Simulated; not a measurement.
# Pr³⁺ in [Xe] 4f1 6p1: an all-electron calculation

Aim: the levels, the sizes of the orbitals and the parts of the energy of the praseodymium ion Pr3+.

The numbers are computed with a radial shooting solver on a logarithmic mesh, Libxc functionals (Dirac Kohn-Sham, Wu-Cohen GGA, spin-unpolarised, spherical densities, finite nucleus; open shells fill j = l - 1/2 first), except any that are marked as measured or tabulated.

## (1) The atom as given

* element: praseodymium (Z = 59)
* charge: +3
* electrons: 56
* configuration: [Xe] 4f1 6p1
* nuclear rms radius: 4.8919 fm

In the logs a row gives level, spin channel, occupation and eigenvalue; Etot, Ekin, Encl (electron-nucleus), Eh (Hartree) and Exc are energies, all in hartree; err is the last residual, it the number of iterations.

## (2) The run

Input:

```text
Z 59
configuration [Xe] 4f1 6p1 6s0 5d0
relativity Dirac
functional wc,pbe
spin unpolarised
j_filling energy
nucleus finite rms 4.8919 fm
c 137.035999084
```

Output:

```text
1s1/2   1   2.0000       -1536.53856246
2s1/2   1   2.0000        -248.42232489
2p1/2   1   2.0000        -234.91126543
2p3/2   1   4.0000        -217.19181423
3s1/2   1   2.0000         -54.90345917
3p1/2   1   2.0000         -49.14963286
3p3/2   1   4.0000         -45.64138041
3d3/2   1   4.0000         -35.57952747
3d5/2   1   6.0000         -34.82390834
4s1/2   1   2.0000         -12.17618707
4p1/2   1   2.0000         -10.01555379
4p3/2   1   4.0000          -9.24738797
4d3/2   1   4.0000          -5.68753313
4d5/2   1   6.0000          -5.55074791
4f5/2   1   1.0000          -1.49497663
4f7/2   1   0.0000          -1.47844662
5s1/2   1   2.0000          -2.68143065
5p1/2   1   2.0000          -2.05383054
5p3/2   1   4.0000          -1.92607713
6p1/2   1   1.0000          -0.70494267
6p3/2   1   0.0000          -0.68029540
6s1/2   1   0.0000          -0.87063560
5d3/2   1   0.0000          -1.05152321
5d5/2   1   0.0000          -1.03615678
Etot -9239.252558237114
Ekin 9937.322089614929
Encl -22460.891039727532
Eh 3498.516614095579
Exc -214.20022222008922
err 7.696626823362988e-09
it 14
```

## (3) Shells

From the orbitals of this run (lengths in bohr):

```csv
level,occupation,energy (eV),<r>,outermost maximum (interpolated),90 % within,nodes
1s1/2,2,-41811,0.02410,0.0154,0.0435,0
2s1/2,2,-6759.9,0.1026,0.0874,0.159,1
2p1/2,2,-6392.3,0.08606,0.0665,0.142,0
2p3/2,4,-5910.1,0.09237,0.0719,0.150,0
3s1/2,2,-1494.0,0.2721,0.249,0.400,2
3p1/2,2,-1337.4,0.2618,0.236,0.393,1
3p3/2,4,-1242.0,0.2741,0.248,0.411,1
3d3/2,4,-968.17,0.2453,0.199,0.384,0
3d5/2,6,-947.61,0.2492,0.202,0.389,0
4s1/2,2,-331.33,0.6198,0.578,0.890,3
4p1/2,2,-272.54,0.6365,0.586,0.925,2
4p3/2,4,-251.63,0.6636,0.611,0.964,2
4d3/2,4,-154.77,0.7115,0.628,1.07,1
4d5/2,6,-151.04,0.7210,0.635,1.08,1
5s1/2,2,-72.965,1.431,1.31,2.04,4
5p1/2,2,-55.888,1.571,1.42,2.26,3
5p3/2,4,-52.411,1.639,1.48,2.36,3
4f5/2,1,-40.680,0.9322,0.658,1.55,0
4f7/2,0,-40.231,0.9392,0.662,1.56,0
5d3/2,0,-28.613,2.127,1.84,3.15,2
5d5/2,0,-28.195,2.154,1.86,3.19,2
6s1/2,0,-23.691,3.210,3.01,4.52,5
6p1/2,1,-19.182,3.636,3.43,5.12,4
6p3/2,0,-18.512,3.753,3.55,5.27,4
```

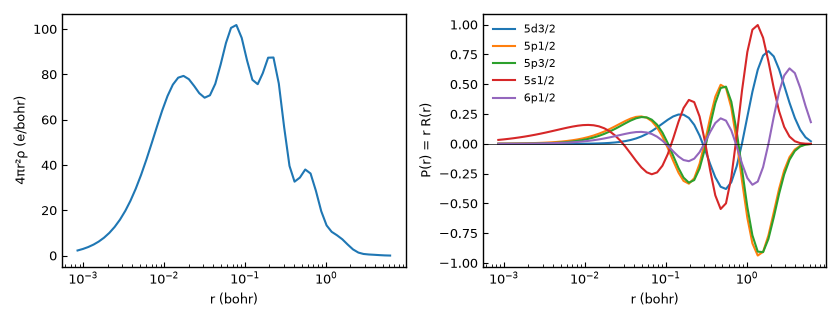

Radial density (left) and radial functions of outer levels (right).

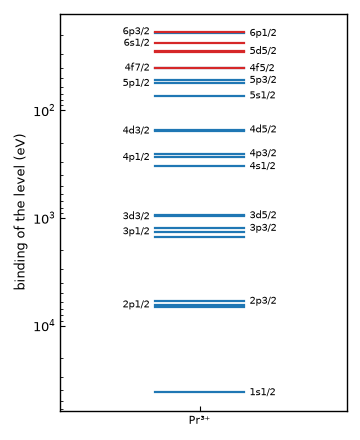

Level scheme on a logarithmic scale; filled levels blue, empty ones red.

Slater integrals of the outer shells (eV):

```csv
integral,shells,value
F0,"6p1/2, 6p1/2",6.721
F2,"6p1/2, 6p1/2",3.720
F0,"6p1/2, 4f5/2",8.764
F2,"6p1/2, 4f5/2",1.484
G2,"6p1/2, 4f5/2",0.395
G4,"6p1/2, 4f5/2",0.367
F0,"6p1/2, 5p3/2",8.270
F2,"6p1/2, 5p3/2",2.475
G0,"6p1/2, 5p3/2",0.400
G2,"6p1/2, 5p3/2",0.639
```

X-ray form factor f at sin θ/λ (1/Å): 0.05: 55.13, 0.15: 50.02, 0.25: 43.86, 0.4: 35.79, 0.6: 28.33, 1: 19.26, 1.5: 14.04.

## (4) Results

```
                        quantity                   value
                    total energy      -9239.2526 hartree
exchange-correlation share of it                  2.32 %
                            −T/E                  1.0756
          highest occupied level       6p1/2, -19.182 eV
    most extended occupied level  6p1/2, <r> = 3.64 bohr
 radius at density 0.001 e/bohr³               4.46 bohr
    maxima of the radial density                       4
```

What this shows: The radial density shows 4 maxima for 6 occupied principal shells; where shells overlap, one shows as a shoulder or not at all. −T/E is 1.076: with relativity the kinetic term as defined here no longer equals −E. This is not the tabulated ground configuration, so its levels and sizes aren't those of the ground state, and no measured value stands beside it.

The run behind this needed 0.12 s of wall time on one thread (processor not recorded).
